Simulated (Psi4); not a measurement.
# One shape, several levels: doublet [C4H8O2]+

Aim: a comparison of 4 runs (UB3LYP/6-31G*, UCAM-B3LYP/6-31G*, UM06-2X/6-31G*, UPBE0/6-31G*) of doublet [C4H8O2]+. 

The calculation is run with Psi4 1.11.

1 further run of the same task is left out (set aside as unsound or not needed). Runs told in other sessions of the task aren't counted.

## Step 1: The system as given

[C4H8O2]+ has 14 atoms, charge +1, and is taken as a doublet. SMILES of the parent species: `C1COCOC1`. The shape is that of a PBE0-D4/def2-TZVP optimisation. This is one conformer, not always the lowest. That shape belongs to the parent species and isn't relaxed for this state.

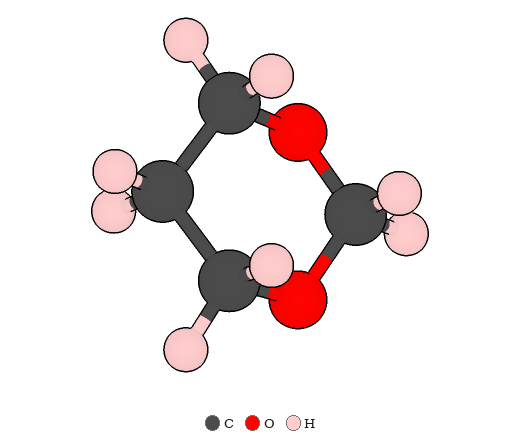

The structure, seen from a chosen angle (carbon dark grey, oxygen red, hydrogen pink).

## Step 2: A single-point energy at UB3LYP/6-31G(d) (spherical functions) (run 1)

Contents of job.py:

```python
import psi4

psi4.set_memory('2200 MB')
psi4.set_num_threads(1)
psi4.set_output_file('psi4.out', False)

molecule = psi4.geometry("""
1 2
C
C 1 1.517807
O 2 1.413996 1 110.36877
C 3 1.394147 2 110.80156 1 -56.64974
O 4 1.394155 3 113.04005 2 61.42221
C 5 1.413989 4 110.80164 3 -61.42207
H 1 1.093319 2 109.44226 3 -66.8595
H 1 1.094016 7 108.23483 6 -120.52776
H 2 1.090803 3 106.75007 4 -178.68975
H 2 1.10222 9 108.10518 3 117.63845
H 4 1.106653 3 109.3766 2 -60.70052
H 4 1.089337 11 110.41384 5 -117.8518
H 6 1.090809 5 106.74979 4 178.68918
H 6 1.102225 13 108.10498 5 -117.63814
symmetry c1
""")

psi4.set_options({
    'basis': '6-31G*',
    'reference': 'uks',
    'puream': True,
    'e_convergence': 1e-09,
    'd_convergence': 1e-08,
    'scf_type': 'pk',
    'dft_radial_points': 99,
    'dft_spherical_points': 590,
    'maxiter': 100,
})

energy_value, wavefunction = psi4.energy('b3lyp', return_wfn=True)
psi4.oeprop(wavefunction, 'MULLIKEN_CHARGES', 'QUADRUPOLE', 'DIPOLE')
print(f'b3lyp energy: {energy_value:.10f} Eh')
```

Launch:

```
python job.py
```

psi4.out:

```text
[...]
  Running in c1 symmetry.
[...]
  Nuclear repulsion =  266.505468000602320
[...]
  Multiplicity = 2
[...]
  Nalpha       = 24
  Nbeta        = 23
[...]
    Number of basis functions: 100
[...]
   @UKS iter   1:  -307.13570122356037    1.03522e-01   5.70438e-03 ADIIS/DIIS
[...]
   @UKS iter  20:  -307.30317099423974   -6.82121e-12   7.17629e-09 DIIS
[...]
   @S^2 Observed:                7.545821730E-01
[...]
    Orbital Energies [Eh]
    ---------------------
    Alpha Occupied:
       1A    -19.444930     2A    -19.444901     3A    -10.515450
       4A    -10.451478     5A    -10.451471     6A    -10.393798
       7A     -1.358273     8A     -1.291091     9A     -1.027047
      10A     -0.922152    11A     -0.915230    12A     -0.824326
      13A     -0.756393    14A     -0.752497    15A     -0.722063
      16A     -0.687141    17A     -0.684528    18A     -0.640964
      19A     -0.638427    20A     -0.584349    21A     -0.574455
      22A     -0.569938    23A     -0.538668    24A     -0.523007
    Alpha Virtual:
      25A     -0.112384    26A     -0.099095    27A     -0.087205
[...]
  @UKS Final Energy:  -307.30317099423974
   => Energetics <=
    Nuclear Repulsion Energy =            266.5054680006023204
    One-Electron Energy =                -934.7907290430423473
    Two-Electron Energy =                 394.6453096000539063
    DFT Exchange-Correlation Energy =     -33.6632195518536861
    Empirical Dispersion Energy =           0.0000000000000000
    VV10 Nonlocal Energy =                  0.0000000000000000
    Total Energy =                       -307.3031709942397356
  UHF NO Occupations:
  HONO-2 :   22  A 1.9996264
  HONO-1 :   23  A 1.9986513
[...]
 Multipole Moments:
 ------------------------------------------------------------------------------------
     Multipole            Electronic (a.u.)      Nuclear  (a.u.)        Total (a.u.)
 ------------------------------------------------------------------------------------
 L = 1.  Multiply by 2.5417464519 to convert [e a0] to [Debye]
 Dipole X            :          0.3040087           -0.8774721           -0.5734634
 Dipole Y            :         -3.2148772            3.9567917            0.7419145
 Dipole Z            :          1.2292903           -1.2259919            0.0032984
 Magnitude           :                                                    0.9377144
 L = 2.  Multiply by 1.3450342976 to convert [e a0^2] to [Debye ang]
 Quadrupole XX       :        -99.5360750           78.0878660          -21.4482090
 Quadrupole XY       :        -59.5815820           61.2531333            1.6715513
[...]
  Mulliken Charges: (a.u.)
   Center  Symbol    Alpha    Beta     Spin     Total
       1     C     3.18298  3.15191  0.03107 -0.33489
       2     C     3.05683  3.05997 -0.00314 -0.11679
       3     O     4.31513  3.96648  0.34865 -0.28160
       4     C     2.92388  2.95941 -0.03552  0.11671
       5     O     4.31514  3.96645  0.34869 -0.28159
       6     C     3.05683  3.05997 -0.00314 -0.11680
       7     H     0.38883  0.36490  0.02393  0.24626
       8     H     0.38371  0.37875  0.00497  0.23754
       9     H     0.37625  0.36865  0.00760  0.25510
      10     H     0.41536  0.34669  0.06867  0.23794
      11     H     0.42504  0.29759  0.12745  0.27738
[...]
```

Standard output:

```text
b3lyp energy: -307.3031709942 Eh
```

It took 1.8 min on 1 thread of Intel Xeon Platinum 8259CL at 2.50GHz (Skylake/Cascade Lake), shared host; peak memory 1.1 GiB.

## Step 3: Energy and forces at UCAM-B3LYP/6-31G(d) (spherical functions) (run 2)

Contents of job.inp:

```
memory 2200 MB

molecule system {
  1 2
  C     -1.114250     0.282820    -0.376250
  C      0.009610     1.280180    -0.161890
  O      1.240390     0.735410    -0.595240
  C      1.507660    -0.466310     0.059040
  O      0.549240    -1.447800    -0.189510
  C     -0.723160    -1.034520     0.268270
  H     -1.267540     0.132130    -1.448230
  H     -2.047630     0.658190     0.053600
  H     -0.144240     2.199400    -0.728650
  H      0.081120     1.544040     0.905890
  H      1.572920    -0.284480     1.148700
  H      2.458190    -0.837990    -0.321750
  H     -1.421490    -1.835220     0.021130
  H     -0.700790    -0.925880     1.364900
  symmetry c1
  no_reorient
  no_com
}

set reference uks
set puream true
set e_convergence 1e-09
set d_convergence 1e-08
set scf_type pk
set dft_radial_points 99
set dft_spherical_points 590
set maxiter 100

energy_value, wavefunction = gradient('cam-b3lyp/6-31G*', return_wfn=True)
oeprop(wavefunction, 'QUADRUPOLE', 'WIBERG_LOWDIN_INDICES', 'LOWDIN_CHARGES', title='CAM-B3LYP')
```

Launch:

```
psi4 -i job.inp -o job.out -n 1
```

job.out:

```text
[...]
  Running in c1 symmetry.
[...]
  Nuclear repulsion =  266.505431584842597
[...]
  Multiplicity = 2
[...]
  Nalpha       = 24
  Nbeta        = 23
[...]
    Number of basis functions: 100
[...]
   @UKS iter   1:  -307.04526008826741   -9.04534e-03   4.57680e-03 DIIS/ADIIS
[...]
   @UKS iter  21:  -307.15321675899531    1.13687e-13   6.65558e-09 DIIS
[...]
   @S^2 Observed:                7.565718203E-01
[...]
    Orbital Energies [Eh]
    ---------------------
    Alpha Occupied:
       1A    -19.521953     2A    -19.521919     3A    -10.591371
       4A    -10.522448     5A    -10.522437     6A    -10.463427
       7A     -1.442220     8A     -1.373001     9A     -1.107291
      10A     -1.000280    11A     -0.991577    12A     -0.900566
      13A     -0.830108    14A     -0.822023    15A     -0.791317
      16A     -0.756753    17A     -0.754450    18A     -0.709048
      19A     -0.704193    20A     -0.648615    21A     -0.639154
      22A     -0.633404    23A     -0.601047    24A     -0.585786
    Alpha Virtual:
      25A     -0.061586    26A     -0.043942    27A     -0.034402
[...]
  @UKS Final Energy:  -307.15321675899531
   => Energetics <=
    Nuclear Repulsion Energy =            266.5054315848425972
    One-Electron Energy =                -934.7088939368826459
    Two-Electron Energy =                 391.2527626560237763
    DFT Exchange-Correlation Energy =     -30.2025170629789947
    Empirical Dispersion Energy =           0.0000000000000000
    VV10 Nonlocal Energy =                  0.0000000000000000
    Total Energy =                       -307.1532167589953133
  UHF NO Occupations:
  HONO-2 :   22  A 1.9994717
  HONO-1 :   23  A 1.9979423
[...]
  -Total Gradient:
     Atom            X                  Y                   Z
    ------   -----------------  -----------------  -----------------
       1       -0.000879247390     0.000286722827     0.000059915426
       2        0.015053965051    -0.016757887449     0.014133407219
       3       -0.002938859082    -0.007089773714    -0.032645554784
       4       -0.020553147269     0.015127008714     0.046402800555
       5       -0.001850968328    -0.003645465744    -0.033286495224
       6        0.023216910047     0.009012079740     0.009345737255
       7       -0.000084521056     0.000082714112     0.000299329142
       8       -0.001650077955     0.000286628905    -0.001273540849
       9       -0.002586877651    -0.001751170743    -0.001004049743
      10       -0.003946056885    -0.001919307854     0.002132948976
      11        0.000819303885    -0.000546107410    -0.001545191645
      12       -0.001378198108     0.000101585387    -0.001803522582
[...]
 Multipole Moments:
 ------------------------------------------------------------------------------------
     Multipole            Electronic (a.u.)      Nuclear  (a.u.)        Total (a.u.)
 ------------------------------------------------------------------------------------
 L = 1.  Multiply by 2.5417464519 to convert [e a0] to [Debye]
 Dipole X            :        -20.4861975           20.6485460            0.1623485
 Dipole Y            :          8.8819376           -8.8361893            0.0457484
 Dipole Z            :         12.8960734          -12.3727739            0.5232995
 Magnitude           :                                                    0.5498112
 L = 2.  Multiply by 1.3450342976 to convert [e a0^2] to [Debye ang]
 Quadrupole XX       :       -217.3820661          199.2763808          -18.1056853
 Quadrupole XY       :          4.6610807           -5.5973638           -0.9362831
[...]
```

It took 2.7 min on 1 thread of Intel Xeon Platinum 8259CL at 2.50GHz (Skylake/Cascade Lake), shared host; peak memory 1.2 GiB.

Run 3 isn't shown in full; the table further down has it.

## Step 4: Energy and forces at UPBE0/6-31G(d) (spherical functions) (run 4)

Contents of c4h8o2.json:

```json
{
  "schema_name": "qcschema_input",
  "schema_version": 1,
  "molecule": {
    "schema_name": "qcschema_molecule",
    "schema_version": 2,
    "symbols": ["C", "C", "O", "C", "O", "C", "H", "H", "H", "H", "H", "H", "H", "H"],
    "geometry": [-2.10562733, 0.53445234, -0.71100945, 0.01816027, 2.41918959, -0.30592776, 2.34399739, 1.38972349, -1.12484058, 2.84906449, -0.88119819, 0.11156943, 1.03791318, -2.73594548, -0.358122, -1.36657434, -1.95495947, 0.50695683, -2.39530345, 0.24968951, -2.73675807, -3.8694599, 1.24379884, 0.10128932, -0.2725741, 4.15626364, -1.37694894, 0.15329458, 2.91781273, 1.711884, 2.97238802, -0.53758929, 2.1707284, 4.64530586, -1.5835716, -0.60801938, -2.68622679, -3.46806318, 0.03992991, -1.32430117, -1.74965962, 2.57928719],
    "molecular_charge": 1,
    "molecular_multiplicity": 2,
    "fix_symmetry": "c1"
  },
  "driver": "gradient",
  "model": {
    "method": "pbe0",
    "basis": "6-31G*"
  },
  "keywords": {
    "reference": "uks",
    "puream": true,
    "e_convergence": 1e-09,
    "d_convergence": 1e-08,
    "scf_type": "pk",
    "dft_radial_points": 99,
    "dft_spherical_points": 590,
    "maxiter": 100,
    "scf_properties": ["QUADRUPOLE", "DIPOLE", "LOWDIN_CHARGES"]
  }
}
```

Launch:

```
psi4 --qcschema c4h8o2.json -n 1 --memory 2200MB
```

stdout:

```text
[...]
  Running in c1 symmetry.
[...]
  Nuclear repulsion =  266.505431739162987
[...]
  Multiplicity = 2
[...]
  Nalpha       = 24
  Nbeta        = 23
[...]
    Number of basis functions: 100
[...]
   @UKS iter   1:  -306.82850158356786    9.92730e-02   4.98754e-03 ADIIS/DIIS
[...]
   @UKS iter  17:  -306.95636711802905   -3.97904e-13   8.02612e-09 DIIS
[...]
   @S^2 Observed:                7.555727508E-01
[...]
    Orbital Energies [Eh]
    ---------------------
    Alpha Occupied:
       1A    -19.524033     2A    -19.524005     3A    -10.560733
       4A    -10.497540     5A    -10.497534     6A    -10.440203
       7A     -1.388553     8A     -1.320311     9A     -1.050120
      10A     -0.942823    11A     -0.935233    12A     -0.841643
      13A     -0.772511    14A     -0.768063    15A     -0.735513
      16A     -0.702089    17A     -0.699153    18A     -0.654449
      19A     -0.649749    20A     -0.594949    21A     -0.585831
      22A     -0.580402    23A     -0.548386    24A     -0.533542
    Alpha Virtual:
      25A     -0.101768    26A     -0.090252    27A     -0.075926
[...]
  @UKS Final Energy:  -306.95636711802905
   => Energetics <=
    Nuclear Repulsion Energy =            266.5054317391629866
    One-Electron Energy =                -934.6969500364205032
    Two-Electron Energy =                 392.5417572420039392
    DFT Exchange-Correlation Energy =     -31.3066060627754794
    Empirical Dispersion Energy =           0.0000000000000000
    VV10 Nonlocal Energy =                  0.0000000000000000
    Total Energy =                       -306.9563671180290498
  UHF NO Occupations:
  HONO-2 :   22  A 1.9995474
  HONO-1 :   23  A 1.9983159
[...]
 Multipole Moments:
 ------------------------------------------------------------------------------------
     Multipole            Electronic (a.u.)      Nuclear  (a.u.)        Total (a.u.)
 ------------------------------------------------------------------------------------
 L = 1.  Multiply by 2.5417464519 to convert [e a0] to [Debye]
 Dipole X            :          2.9663374           -3.3562657           -0.3899283
 Dipole Y            :         -1.1825175            1.4583677            0.2758503
 Dipole Z            :         -1.3098573            2.1302273            0.8203700
 Magnitude           :                                                    0.9492862
 L = 2.  Multiply by 1.3450342976 to convert [e a0^2] to [Debye ang]
 Quadrupole XX       :       -208.4515558          190.6285068          -17.8230490
 Quadrupole XY       :          0.8654193           -1.8982015           -1.0327823
[...]
  -Total Gradient:
     Atom            X                  Y                   Z
    ------   -----------------  -----------------  -----------------
       1       -0.001774287782    -0.000191892454    -0.004052291919
       2        0.011971748276    -0.011400789815     0.017327737344
       3       -0.001724793442    -0.010152408287    -0.032234524480
       4       -0.016422021348     0.013379649754     0.044022164200
       5        0.000898697903    -0.001854138667    -0.033776299678
       6        0.018020305718     0.007691034940     0.013779583393
       7       -0.000483060132     0.000453414390     0.001616909440
       8       -0.000913835369    -0.000024443269    -0.001691407895
       9       -0.002616582841    -0.002793962135    -0.000671246206
      10       -0.003529520379    -0.002466147842     0.000706548488
      11        0.000340019548    -0.000383633492    -0.001483597109
      12       -0.001645199562     0.000294297548    -0.001220562986
[...]
```

It took 2.3 min on 1 thread of Intel Xeon Platinum 8259CL at 2.50GHz (Skylake/Cascade Lake), shared host; peak memory 1.1 GiB.

## Step 5: The series

```
run                                    level      task  energy (Eh)  HOMO energy (eV)  LUMO energy (eV)   ⟨S²⟩  wall time
  1      UB3LYP/6-31G* (spherical functions)    energy  -307.303171            -13.49            -12.18  0.755    1.8 min
  2  UCAM-B3LYP/6-31G* (spherical functions)  gradient  -307.153217            -14.98            -11.03  0.757    2.7 min
  3     UM06-2X/6-31G* (spherical functions)    energy  -307.152686            -14.93            -11.39  0.757    4.1 min
  4       UPBE0/6-31G* (spherical functions)  gradient  -306.956367            -13.70            -12.00  0.756    2.3 min
```

## Step 6: Summary of results

```
                                 quantity          value
                      run 4: total energy  -306.95637 Eh
run 4: HOMO energy (highest over α and β)      -13.70 eV
 run 4: LUMO energy (lowest over α and β)      -12.00 eV
                              run 4: ⟨S²⟩          0.756
          run 4: largest force on an atom     2.512 eV/Å
```

**Reading.** Totals of different functionals can't be ranked against each other. All runs together took 11 min, the longest 4.1 min.
